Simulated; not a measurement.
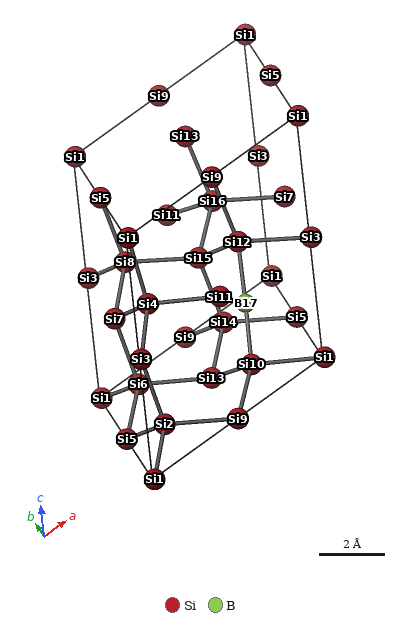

Figure 1. The structure as given in the input (ball-and-stick view of the cell of the calculation, seen slightly off an axis; atoms are numbered from 1 in the order of the input). An atom can appear more than once, as a periodic image. Near neighbours in the periodic cell (some may lie outside the picture): Si has 4 Si at 2.26 to 2.40 Å; Si has 1 B at 1.95 Å and 3 Si at 2.32 to 2.40 Å; Si has 1 B at 1.93 Å and 2 Si at 2.26 Å; B has 3 Si at 1.93 to 1.95 Å.

## Nudged elastic band of Si$_{16}$B (part 1 of 3)

System: Si$_{16}$B (defect cell, 17 atoms in the cell).
Method: DFT LDA, scalar-relativistic, plane waves, PAW, PAW set soft_1, spin-polarised.

The run did not end well. It belongs to a series of runs on one base structure; here: band between the two ends. Figures and captions count atoms from 1; the log counts them from 0 in places.

### Input
```yaml
crystal:
  lattice:
    - [0.0, 5.43, 5.43]
    - [5.43, 0.0, 5.43]
    - [5.43, 5.43, 0.0]
  atoms:
    - { symbol: Si, position: [0.01254782, 0.00548527, -0.00805656] }
    - { symbol: Si, position: [0.13117496, 0.13220943, 0.11787887] }
    - { symbol: Si, position: [0.01211007, 0.00562362, 0.48918107] }
    - { symbol: Si, position: [0.11263661, 0.14061074, 0.6227912] }
    - { symbol: Si, position: [0.00549163, 0.5056348, -0.00601836] }
    - { symbol: Si, position: [0.13279892, 0.63245716, 0.11363312] }
    - { symbol: Si, position: [0.0123048, 0.51291954, 0.48689595] }
    - { symbol: Si, position: [0.13276217, 0.63249386, 0.62016939] }
    - { symbol: Si, position: [0.50459046, 0.0046169, -0.00463216] }
    - { symbol: Si, position: [0.64228419, 0.14173011, 0.10354165] }
    - { symbol: Si, position: [0.46966272, -0.02945077, 0.52982414] }
    - { symbol: Si, position: [0.64183277, 0.1416137, 0.61241064] }
    - { symbol: Si, position: [0.50585881, 0.51201847, -0.00790601] }
    - { symbol: Si, position: [0.63208642, 0.63119633, 0.11796611] }
    - { symbol: Si, position: [0.50584824, 0.51188017, 0.48924671] }
    - { symbol: Si, position: [0.63996267, 0.61349742, 0.62279274] }
    - { symbol: B, position: [0.64768924, 0.14852622, 0.35171771] }
magnetization:
  spin_polarized: true
basis:
  ecutwfc: 420.0
kpoints:
  mp_grid: { grid: [2, 2, 2] }
hamiltonian:
  xc: lda
  pseudopotentials: { kind: paw, paw: { folder: soft_1 } }
scf:
  occupations: { method: fermi_dirac, width: 0.05 }
  lower_state_search: "off"
neb:
  images: 7
  f_tol: 0.05
  initial_path: idpp
  max_iterations: 28
  spring: 2.0
  final_atoms:
    - { symbol: Si, position: [-0.00677309, -0.00863916, 0.00413683] }
    - { symbol: Si, position: [0.111189, 0.11355359, 0.1371333] }
    - { symbol: Si, position: [-0.00668048, -0.00842557, 0.51028884] }
    - { symbol: Si, position: [0.11952618, 0.11933489, 0.63023202] }
    - { symbol: Si, position: [0.01004732, 0.4861062, 0.00118123] }
    - { symbol: Si, position: [0.11357733, 0.6183676, 0.13504661] }
    - { symbol: Si, position: [-0.00654419, 0.49285649, 0.50632881] }
    - { symbol: Si, position: [0.11391934, 0.6184745, 0.63156833] }
    - { symbol: Si, position: [0.48339997, 0.01316099, 0.001002] }
    - { symbol: Si, position: [0.62020307, 0.11143279, 0.13480815] }
    - { symbol: Si, position: [0.49295796, -0.00638122, 0.50629073] }
    - { symbol: Si, position: [0.62027229, 0.11189956, 0.63213881] }
    - { symbol: Si, position: [0.48371378, 0.4817092, 0.01361114] }
    - { symbol: Si, position: [0.6526307, 0.65608468, 0.09696946] }
    - { symbol: Si, position: [0.48398269, 0.4819471, 0.52218568] }
    - { symbol: Si, position: [0.61991991, 0.6200551, 0.63061063] }
    - { symbol: B, position: [0.47479443, 0.47741976, 0.27459439] }
  order_check: true
```

Command:
```bash
dft run input.yaml --threads 2 --pin off --max-ram 5120MiB --backend cpu --events-out ev --progress --plain --runs-dir out
```

### Output
```
Warning: neb: disabling space-group detection — the band's intermediate images generally break the endpoint symmetry, so no spatial operation reduces the k-mesh or symmetrises the density, except that a semilocal band can use its path's symmetry ahead of convergence; time reversal is kept, so that k and −k are solved as one point where they differ and the mesh holds both, and exact exchange and, on two spinor components, a DFT+U term hold to it where the run has them: on two components no moment then forms, and a state that bears one, which a typed moment (crystal.atoms[].spin; refused beside efield: under a hybrid functional) reaches, can lie lower, under hf by electronvolts; crystal.symmetry.detect: false (a key that needs symmetry detection or time reversal refuses this as the deck is read) with time_reversal: false beside it drops time reversal too
Warning: [file] the record states the generating functional pbe (its physics header spells it `PBE`), which answers neither for hamiltonian.xc's functional nor for the lda family's — results may be inconsistent (PPs are generated against a specific XC)
Warning: [file] the record states the generating functional pbe (its physics header spells it `PBE`), which answers neither for hamiltonian.xc's functional nor for the lda family's — results may be inconsistent (PPs are generated against a specific XC)
Engine: dft, aarch64-unknown-linux-gnu
Pseudopotentials: kind: paw
Pseudopotential: Si, paw, valence charge 4, recommended cutoff 420 eV (normal), [file]
Pseudopotential: B, paw, valence charge 3, recommended cutoff 420 eV (normal), [file]
Functional definition: SPW92
  exchange = slater_x
  correlation = pw_c
parallel-image band execution: 2 concurrent image workers
NEB image 0
Crystal: 17 atoms, lattice volume = 320.206 Å³
Basis set: ecut = 420 eV, 6231 PW (Γ)
Bands: 51, of which v1, the nominal top of the filled ones, is band 34 counted from 1 (33 counted from 0)
Symmetry: 1 space group operations
k-points: 8
Non-local potential: Si, projectors of the file, l = 0: 2, l = 1: 2, l = 2: 1
Non-local potential: B, projectors of the file, l = 0: 2, l = 1: 2, l = 2: 1
PAW form: soft (Blöchl's): semilocal exchange-correlation on the pseudo side does not see the compensation charge
PAW frozen core: Si, regenerated for the run's functional, and the local potential with it (the file was generated under x = pbe(κ = 0.804, μ = 0.2195149727645171), c = pbe(β = 0.06672455060314922))
PAW frozen core: B, regenerated for the run's functional, and the local potential with it (the file was generated under x = pbe(κ = 0.804, μ = 0.2195149727645171), c = pbe(β = 0.06672455060314922))
PAW one-centre angular grid: Si, 110 points (default); XC on 64 Gauss nodes
PAW one-centre angular grid: B, 110 points (default); XC on 64 Gauss nodes
Initial density: superposition of atomic densities (chi_scale 0.1, normalization cell, long waves kept (reshape's long-wave potential 0.02 eV rms))
Initial wavefunctions: pseudopotential atomic-orbital guess
Functional: x = slater, c = lda
SCF iter   1: F=—  HF=-9886.815650 eV  |F-HF|=—  |Δ(HF+E_count)|=         —  Δρ=2.64e-2 (↑2.64e-2 ↓2.64e-2)  dr2=1.17e1  dr2_m=0.00e0  M=0.000 μB ∫|m|=0.000 μB  β_m=0.30  ethr=3.10e-3  ⟨swp⟩=10.9  Hψ=2595  notcnv=0  defer=12
preconditioner: auto → Resta (q_TF=auto, 2.102 Å⁻¹)  ε∞=5.3  [insulator: Δε(μ)=0.465 eV  Ē_g=8.178 eV  σ=0.050 eV  W_gap=0.61  n_scr=58 (ndim 8)  ℏωp=17.0 eV  f_vac=0.000  D(μ)=3.61/eV (n_scr^D=14)  ε∞_Penn≈5.3]
spin=Collinear: Resta preconditioning applied to the charge; magnetization (m = ρ↑ − ρ↓) channel mixes plain (no charge-response kernel on spin).
SCF iter   2: F=—  HF=-9884.992791 eV  |F-HF|=—  |Δ(HF+E_count)|=    1.82e0  Δρ=1.83e-2 (↑1.83e-2 ↓1.83e-2)  dr2=4.68e0  dr2_m=0.00e0  M=0.000 μB ∫|m|=0.000 μB  β_m=0.56  ethr=3.10e-3  ⟨swp⟩=3.1  Hψ=754  notcnv=0  defer=47
SCF iter   3: F=—  HF=-9883.598528 eV  |F-HF|=—  |Δ(HF+E_count)|=    1.39e0  Δρ=4.47e-3 (↑4.47e-3 ↓4.47e-3)  dr2=3.60e-1  dr2_m=0.00e0  M=0.000 μB ∫|m|=0.000 μB  β_m=0.61  ethr=3.10e-3  ⟨swp⟩=2.8  Hψ=707  notcnv=0  defer=47
SCF iter   4: F=—  HF=-9883.507806 eV  |F-HF|=—  |Δ(HF+E_count)|=   9.07e-2  Δρ=9.59e-4 (↑9.59e-4 ↓9.59e-4)  dr2=1.11e-2  dr2_m=0.00e0  M=0.000 μB ∫|m|=0.000 μB  β_m=0.81  ethr=5.38e-4  ⟨swp⟩=4.0  Hψ=751  notcnv=0  defer=60
SCF iter   5: F=—  HF=-9883.509713 eV  |F-HF|=—  |Δ(HF+E_count)|=   1.91e-3  Δρ=1.82e-4 (↑1.82e-4 ↓1.82e-4)  dr2=8.56e-4  dr2_m=0.00e0  M=0.000 μB ∫|m|=0.000 μB  β_m=0.82  ethr=1.66e-5  ⟨swp⟩=2.8  Hψ=559  notcnv=0  defer=60
SCF iter   6: F=—  HF=-9883.509707 eV  |F-HF|=—  |Δ(HF+E_count)|=   6.15e-6  Δρ=4.97e-5 (↑4.97e-5 ↓4.97e-5)  dr2=3.27e-5  dr2_m=0.00e0  M=0.000 μB ∫|m|=0.000 μB  β_m=0.91  ethr=1.28e-6  ⟨swp⟩=2.8  Hψ=570  notcnv=0  defer=60
SCF iter   7: F=—  HF=-9883.509682 eV  |F-HF|=—  |Δ(HF+E_count)|=   2.49e-5  Δρ=6.58e-6 (↑6.58e-6 ↓6.58e-6)  dr2=6.96e-7  dr2_m=0.00e0  M=0.000 μB ∫|m|=0.000 μB  β_m=0.94  ethr=4.87e-8  ⟨swp⟩=2.8  Hψ=672  notcnv=0  defer=60
SCF iter   8: F=-9883.509682 eV  HF=-9883.509682 eV  |F-HF|=1.31e-8  |Δ(HF+E_count)|=   3.88e-8  Δρ=1.32e-6 (↑1.32e-6 ↓1.32e-6)  dr2=3.97e-8  dr2_m=0.00e0  M=0.000 μB ∫|m|=0.000 μB  ethr=1.49e-10  ⟨swp⟩=5.0  Hψ=1302  notcnv=0
SCF 1 converged in 8 iterations: F = -9883.509682 eV  dr2 = 3.97e-8
  greatest PAW one-centre occupation: 0.651 electrons in one spin orbital (limit 2), on the Si atom at site 10 (counted from 0), in its partial waves of l = 0
NSCF: frozen V_eff on 8 k-points
NEB image 8
SCF iter   1: F=—  HF=-9886.799841 eV  |F-HF|=—  |Δ(HF+E_count)|=         —  Δρ=2.64e-2 (↑2.64e-2 ↓2.64e-2)  dr2=1.16e1  dr2_m=0.00e0  M=0.000 μB ∫|m|=0.000 μB  β_m=0.30  ethr=3.10e-3  ⟨swp⟩=11.1  Hψ=2587  notcnv=0  defer=7
preconditioner: auto → Resta (q_TF=auto, 2.102 Å⁻¹)  ε∞=5.3  [insulator: Δε(μ)=0.469 eV  Ē_g=8.177 eV  σ=0.050 eV  W_gap=0.62  n_scr=58 (ndim 8)  ℏωp=17.0 eV  f_vac=0.000  D(μ)=3.62/eV (n_scr^D=14)  ε∞_Penn≈5.3]
spin=Collinear: Resta preconditioning applied to the charge; magnetization (m = ρ↑ − ρ↓) channel mixes plain (no charge-response kernel on spin).
SCF iter   2: F=—  HF=-9884.988456 eV  |F-HF|=—  |Δ(HF+E_count)|=    1.81e0  Δρ=1.83e-2 (↑1.83e-2 ↓1.83e-2)  dr2=4.67e0  dr2_m=0.00e0  M=0.000 μB ∫|m|=0.000 μB  β_m=0.56  ethr=3.10e-3  ⟨swp⟩=3.2  Hψ=758  notcnv=0  defer=44
SCF iter   3: F=—  HF=-9883.598764 eV  |F-HF|=—  |Δ(HF+E_count)|=    1.39e0  Δρ=4.47e-3 (↑4.47e-3 ↓4.47e-3)  dr2=3.63e-1  dr2_m=0.00e0  M=0.000 μB ∫|m|=0.000 μB  β_m=0.61  ethr=3.10e-3  ⟨swp⟩=2.9  Hψ=714  notcnv=0  defer=44
SCF iter   4: F=—  HF=-9883.507536 eV  |F-HF|=—  |Δ(HF+E_count)|=   9.12e-2  Δρ=9.60e-4 (↑9.60e-4 ↓9.60e-4)  dr2=1.11e-2  dr2_m=0.00e0  M=0.000 μB ∫|m|=0.000 μB  β_m=0.81  ethr=5.42e-4  ⟨swp⟩=3.8  Hψ=751  notcnv=0  defer=60
SCF iter   5: F=—  HF=-9883.509434 eV  |F-HF|=—  |Δ(HF+E_count)|=   1.90e-3  Δρ=1.80e-4 (↑1.80e-4 ↓1.80e-4)  dr2=8.32e-4  dr2_m=0.00e0  M=0.000 μB ∫|m|=0.000 μB  β_m=0.82  ethr=1.66e-5  ⟨swp⟩=2.8  Hψ=557  notcnv=0  defer=60
SCF iter   6: F=—  HF=-9883.509423 eV  |F-HF|=—  |Δ(HF+E_count)|=   1.04e-5  Δρ=4.98e-5 (↑4.98e-5 ↓4.98e-5)  dr2=3.28e-5  dr2_m=0.00e0  M=0.000 μB ∫|m|=0.000 μB  β_m=0.91  ethr=1.24e-6  ⟨swp⟩=2.9  Hψ=604  notcnv=0  defer=60
SCF iter   7: F=—  HF=-9883.509410 eV  |F-HF|=—  |Δ(HF+E_count)|=   1.38e-5  Δρ=6.40e-6 (↑6.40e-6 ↓6.40e-6)  dr2=6.60e-7  dr2_m=0.00e0  M=0.000 μB ∫|m|=0.000 μB  β_m=0.94  ethr=4.89e-8  ⟨swp⟩=2.8  Hψ=645  notcnv=0  defer=60
SCF iter   8: F=-9883.509410 eV  HF=-9883.509410 eV  |F-HF|=1.38e-8  |Δ(HF+E_count)|=   4.49e-8  Δρ=1.32e-6 (↑1.32e-6 ↓1.32e-6)  dr2=4.12e-8  dr2_m=0.00e0  M=0.000 μB ∫|m|=0.000 μB  ethr=1.49e-10  ⟨swp⟩=5.0  Hψ=1311  notcnv=0
SCF 2 converged in 8 iterations: F = -9883.509410 eV  dr2 = 4.12e-8
  greatest PAW one-centre occupation: 0.650 electrons in one spin orbital (limit 2), on the Si atom at site 13 (counted from 0), in its partial waves of l = 0
NSCF: frozen V_eff on 8 k-points
NEB end point (image 0): max|allowed force component| = 8.728e-3 eV/Å (the criterion of neb.relax_end_points is 1.000e-2)
NEB end point (image 8): max|allowed force component| = 1.927e-2 eV/Å (the criterion of neb.relax_end_points is 1.000e-2)
NEB image 1
SCF iter   1: F=—  HF=-9886.360797 eV  |F-HF|=—  |Δ(HF+E_count)|=         —  Δρ=2.55e-2 (↑2.55e-2 ↓2.55e-2)  dr2=1.03e1  dr2_m=0.00e0  M=0.000 μB ∫|m|=0.000 μB  β_m=0.30  ethr=3.10e-3  ⟨swp⟩=10.6  Hψ=2582  notcnv=0  defer=16
preconditioner: auto → Resta (q_TF=auto, 2.102 Å⁻¹)  ε∞=5.4  [insulator: Δε(μ)=0.443 eV  Ē_g=8.143 eV  σ=0.050 eV  W_gap=0.64  n_scr=58 (ndim 8)  ℏωp=17.0 eV  f_vac=0.000  D(μ)=3.57/eV (n_scr^D=14)  ε∞_Penn≈5.4]
[...]
spin=Collinear: Resta preconditioning applied to the charge; magnetization (m = ρ↑ − ρ↓) channel mixes plain (no charge-response kernel on spin).
  greatest PAW one-centre occupation: 0.647 electrons in one spin orbital (limit 2), on the Si atom at site 10 (counted from 0), in its partial waves of l = 0
NEB image 2
preconditioner: auto → Kerker (q_TF=auto, 2.102 Å⁻¹)  [metal: Δε(μ)=0.139 eV  Ē_g=8.098 eV  σ=0.050 eV  W_gap=0.44  n_scr=58 (ndim 8)  ℏωp=17.0 eV  f_vac=0.000  D(μ)=3.45/eV (n_scr^D=14)]
spin=Collinear: Kerker preconditioning applied to the charge; magnetization (m = ρ↑ − ρ↓) channel mixes plain (no charge-response kernel on spin).
  greatest PAW one-centre occupation: 0.641 electrons in one spin orbital (limit 2), on the Si atom at site 10 (counted from 0), in its partial waves of l = 0
NEB image 3
preconditioner: auto → Kerker (q_TF=auto, 2.102 Å⁻¹)  [metal: Δε(μ)=0.056 eV  Ē_g=8.058 eV  σ=0.050 eV  W_gap=0.26  n_scr=58 (ndim 8)  ℏωp=17.0 eV  f_vac=0.000  D(μ)=6.86/eV (n_scr^D=50)]
spin=Collinear: Kerker preconditioning applied to the charge; magnetization (m = ρ↑ − ρ↓) channel mixes plain (no charge-response kernel on spin).
  greatest PAW one-centre occupation: 0.636 electrons in one spin orbital (limit 2), on the Si atom at site 10 (counted from 0), in its partial waves of l = 0
NEB image 4
preconditioner: auto → Kerker (q_TF=auto, 2.102 Å⁻¹)  [metal: Δε(μ)=0.015 eV  Ē_g=8.037 eV  σ=0.050 eV  W_gap=0.08  n_scr=58 (ndim 8)  ℏωp=17.0 eV  f_vac=0.000  D(μ)=6.85/eV (n_scr^D=50)]
spin=Collinear: Kerker preconditioning applied to the charge; magnetization (m = ρ↑ − ρ↓) channel mixes plain (no charge-response kernel on spin).
  greatest PAW one-centre occupation: 0.633 electrons in one spin orbital (limit 2), on the Si atom at site 15 (counted from 0), in its partial waves of l = 0
```

Timing: the LDA path search behind this (17 atoms in its input) lasted 9.6 min of wall time on 2 threads of Arm Neoverse V2, with a peak memory of 1.3 GiB. The host was shared, and the program was a development build.
